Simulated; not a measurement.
# Counting the atoms in a cell of CuF

CuF in the orthorhombic space group Fmm2; a = 2.713 Å, b = 4.866 Å and c = 6.857 Å. The picture shows the structure after relaxing cell and atoms with PBEsol.

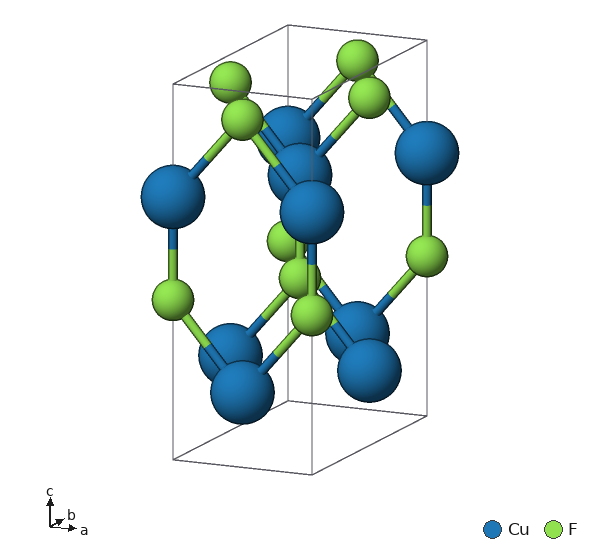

An atom on a face belongs half to this cell, one on an edge a quarter and one at a corner an eighth, since the neighbouring cells share it. That gives:

| element | place | drawn | share of each | atoms |
| --- | --- | --- | --- | --- |
| Cu | on an edge | 4 | 1/4 | 1 |
| Cu | on a face | 4 | 1/2 | 2 |
| Cu | inside | 1 | 1 | 1 |
| F | on an edge | 4 | 1/4 | 1 |
| F | on a face | 4 | 1/2 | 2 |
| F | inside | 1 | 1 | 1 |

So the cell holds 4 Cu and 4 F, which is four formula units of CuF.

Its volume is 90.53 Å³ and the atoms in it weigh 330.18 u, so the density is 330.18 × 1.6605 / 90.53 = 6.06 g/cm³.

The structure was constructed for the calculation and doesn't come from an experiment.

Cost of the run (cell relaxation, PBEsol, CuF, 2 atoms, k-mesh 16×16×16, cutoff 420 eV): 46 s of wall time on 4 threads of Arm Neoverse V2, shared host.
